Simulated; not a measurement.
```sh
dft run in.yaml --threads 2 --pin off --events-out ev --progress --plain --max-ram 4352MiB
```

```yaml
crystal:
  periodic: [false, false, false]
  atoms:
    - {symbol: F, position_ang: [0.186956, 0.696864, 1.307498]}
    - {symbol: B, position_ang: [-0.326201, -0.430795, -0.678416]}
    - {symbol: Al, position_ang: [-0.145278, -2.315736, 0.467719]}
    - {symbol: H, position_ang: [-1.359844, 0.166434, -0.841243]}
    - {symbol: H, position_ang: [0.638543, 0.166490, -1.113140]}
    - {symbol: H, position_ang: [0.570882, 1.211854, 0.637745]}
basis:
  gaussian: {orbitals: def2-TZVPP}
hamiltonian: {xc: {name: wB97M-V}}
```

Work out the structure from the coordinates.

It has 6 atoms: 1 aluminium, 1 boron, 1 fluorine and 3 hydrogen (AlBFH3). Judged by distances it falls into 2 fragments: HF, AlBH2. The point group is C1. Coordination: 1 B trigonal planar.

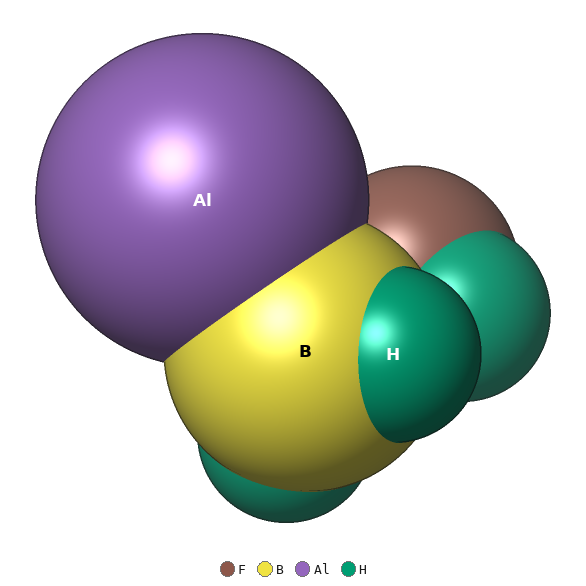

The wB97M-V/def2-TZVPP run behind this (6 atoms in its input) took 3.3 s on 2 threads of Intel Xeon Platinum 8488C. The host was shared, so the time is rough. The program was a development build.
